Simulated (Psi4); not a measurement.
**C4H7ClO (2-chloroethyl vinyl ether) at wB97X/6-31G(d) (spherical functions)**

Aim: the energy change on altering one bond length of C4H7ClO (2-chloroethyl vinyl ether) at wB97X/6-31G* (spherical functions), from 2 runs. 

The results are computed with Psi4 1.11.

1 further run of the same task is left out (set aside as unsound or not needed). Runs told in other sessions of the task aren't counted.

### Step 1. The molecule

C4H7ClO: 13 atoms, total charge 0, spin state singlet. SMILES: `C=COCCCl`. Geometry: relaxed at PBE0-D4/def2-TZVP. This is one conformer, not always the lowest.

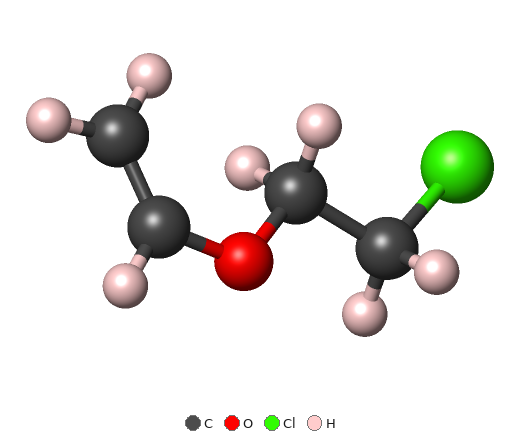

The structure, seen from a chosen angle (carbon dark grey, oxygen red, chlorine green, hydrogen pink).

### Step 2. A single-point energy at wB97X/6-31G(d) (spherical functions)

Input file run.py:

```python
import psi4

psi4.set_memory('2200 MB')
psi4.set_num_threads(1)
psi4.set_output_file('c4h7clo.out', False)

m = psi4.geometry("""
0 1
C      2.153940    -0.238330     0.567060
C      1.519120     0.786680     0.009150
O      0.213470     0.874840    -0.311790
C     -0.584410    -0.251350    -0.024760
C     -1.985660     0.087550    -0.468600
Cl    -3.061190    -1.287150    -0.140360
H      3.213270    -0.147440     0.761250
H      1.670210    -1.165790     0.841020
H      2.030720     1.705690    -0.254990
H     -0.564450    -0.472190     1.048720
H     -0.213600    -1.131510    -0.562690
H     -2.371250     0.949260     0.073940
H     -2.020180     0.289730    -1.537940
symmetry c1
no_reorient
no_com
""")

psi4.set_options({
    'basis': '6-31G*',
    'puream': True,
    'e_convergence': 1e-09,
    'd_convergence': 1e-08,
    'scf_type': 'pk',
    'dft_radial_points': 99,
    'dft_spherical_points': 590,
})

energy_value = psi4.energy("wb97x")
print('E =', round(energy_value, 9))
```

Run with:

```bash
python run.py
```

c4h7clo.out, shortened:

```text
[...]
  Running in c1 symmetry.
[...]
  Nuclear repulsion =  277.781626051596788
[...]
  Multiplicity = 1
[...]
  Nalpha       = 28
  Nbeta        = 28
[...]
    Number of basis functions: 102
[...]
   @RKS iter   1:  -691.82469066551675   -5.94286e-01   4.55483e-03 DIIS/ADIIS
[...]
   @RKS iter  12:  -691.94067860796861   -5.68434e-12   7.10910e-09 DIIS
[...]
    Orbital Energies [Eh]
    ---------------------
    Doubly Occupied:
       1A   -101.490553     2A    -19.253275     3A    -10.332197
       4A    -10.329510     5A    -10.325205     6A    -10.249196
       7A     -9.542612     8A     -7.305125     9A     -7.294522
      10A     -7.294321    11A     -1.209290    12A     -1.003917
      13A     -0.905143    14A     -0.856742    15A     -0.767251
      16A     -0.698944    17A     -0.629115    18A     -0.627229
      19A     -0.595327    20A     -0.541303    21A     -0.531107
      22A     -0.520130    23A     -0.486621    24A     -0.452247
      25A     -0.451908    26A     -0.408770    27A     -0.405573
      28A     -0.332926
[...]
  @RKS Final Energy:  -691.94067860796861
   => Energetics <=
    Nuclear Repulsion Energy =            277.7816260515967883
    One-Electron Energy =               -1499.9516535099774046
    Two-Electron Energy =                 574.6124594741311284
    DFT Exchange-Correlation Energy =     -44.3831106237190980
    Empirical Dispersion Energy =           0.0000000000000000
    VV10 Nonlocal Energy =                  0.0000000000000000
    Total Energy =                       -691.9406786079686071
[...]
 Multipole Moments:
 ------------------------------------------------------------------------------------
     Multipole            Electronic (a.u.)      Nuclear  (a.u.)        Total (a.u.)
 ------------------------------------------------------------------------------------
 L = 1.  Multiply by 2.5417464519 to convert [e a0] to [Debye]
 Dipole X            :         79.7186586          -79.3114464            0.4072122
 Dipole Y            :         24.0182610          -23.7118677            0.3063933
 Dipole Z            :          7.5489831           -7.5854174           -0.0364342
 Magnitude           :                                                    0.5109071
[...]
```

The script printed:

```text
E = -691.940678608
```

Wall time 48 s (1 thread of Intel Xeon Platinum 8259CL at 2.50GHz (Skylake/Cascade Lake), shared host); peak memory 1.1 GiB.

### Step 3. The distorted shape

Input file calc.in:

```
memory 2200 mb

molecule {
  C      2.164297    -0.298987     0.887879
  C      1.529477     0.726023     0.329969
  O      0.223827     0.814183     0.009029
  C     -0.574053    -0.312007     0.296059
  C     -1.975303     0.026893    -0.147781
  Cl    -3.050833    -1.347807     0.180459
  H      3.223627    -0.208097     1.082069
  H      1.680567    -1.226447     1.161839
  H      2.041077     1.645033     0.065829
  H     -0.554093    -0.532847     1.369539
  H     -0.203243    -1.192167    -0.241871
  H     -2.360893     0.888603     0.394759
  H     -2.020180     0.289730    -1.537940
  symmetry c1
}

set basis 6-31G*
set reference rks
set puream true
set e_convergence 1e-09
set d_convergence 1e-08
set scf_type pk
set dft_radial_points 99
set dft_spherical_points 590

e, wfn = energy('wb97x', return_wfn=True)
```

Run with:

```bash
psi4 calc.in calc.out -n 1
```

calc.out, shortened:

```text
[...]
  Running in c1 symmetry.
[...]
  Nuclear repulsion =  276.375735559894338
[...]
  Multiplicity = 1
[...]
  Nalpha       = 28
  Nbeta        = 28
[...]
    Number of basis functions: 102
[...]
   @RKS iter   1:  -691.78324765050513   -7.07589e-01   4.54848e-03 DIIS/ADIIS
[...]
   @RKS iter  12:  -691.90214313233662   -8.52651e-12   8.95598e-09 DIIS
[...]
    Orbital Energies [Eh]
    ---------------------
    Doubly Occupied:
       1A   -101.493674     2A    -19.253394     3A    -10.358148
       4A    -10.334993     5A    -10.325440     6A    -10.249451
       7A     -9.545626     8A     -7.308202     9A     -7.297500
      10A     -7.297331    11A     -1.209515    12A     -1.002414
      13A     -0.905551    14A     -0.856387    15A     -0.754625
      16A     -0.697856    17A     -0.629540    18A     -0.617829
      19A     -0.593949    20A     -0.536374    21A     -0.523104
      22A     -0.509851    23A     -0.486059    24A     -0.452356
      25A     -0.450707    26A     -0.410463    27A     -0.397222
      28A     -0.333096
[...]
  @RKS Final Energy:  -691.90214313233662
   => Energetics <=
    Nuclear Repulsion Energy =            276.3757355598943377
    One-Electron Energy =               -1497.1288050268756251
    Two-Electron Energy =                 573.1595356232204495
    DFT Exchange-Correlation Energy =     -44.3086092885757807
    Empirical Dispersion Energy =           0.0000000000000000
    VV10 Nonlocal Energy =                  0.0000000000000000
    Total Energy =                       -691.9021431323366187
[...]
 Multipole Moments:
 ------------------------------------------------------------------------------------
     Multipole            Electronic (a.u.)      Nuclear  (a.u.)        Total (a.u.)
 ------------------------------------------------------------------------------------
 L = 1.  Multiply by 2.5417464519 to convert [e a0] to [Debye]
 Dipole X            :         -8.7502077            9.1549214            0.4047137
 Dipole Y            :         -2.4068220            2.6681060            0.2612840
 Dipole Z            :         -0.6021989            0.6443464            0.0421476
 Magnitude           :                                                    0.4835690
[...]
```

Run time: 49 s. Hardware: 1 thread of Intel Xeon Platinum 8259CL at 2.50GHz (Skylake/Cascade Lake), shared host; peak memory 1.1 GiB.

### Step 4. Results

Level: wB97X/6-31G* (spherical functions).

| quantity | value |
| --- | --- |
| first shape: total energy | -691.94068 Eh |
| first shape: dipole moment | 1.30 D |
| first shape: HOMO energy | -9.06 eV |
| first shape: LUMO energy | 3.37 eV |
| first shape: HOMO–LUMO gap | 12.43 eV |
| distorted shape: total energy | -691.90214 Eh |
| distorted shape: dipole moment | 1.23 D |
| distorted shape: HOMO energy | -9.06 eV |
| distorted shape: LUMO energy | 3.08 eV |
| distorted shape: HOMO–LUMO gap | 12.15 eV |
| energy change with the C5–H13 bond stretched from 1.089 to 1.415 Å | 1.049 eV |

In words: With the C5–H13 bond stretched from 1.089 to 1.415 Å the energy rises by 1.05 eV (24 kcal/mol). The first shape isn't relaxed at this level, so the change isn't measured from a minimum.
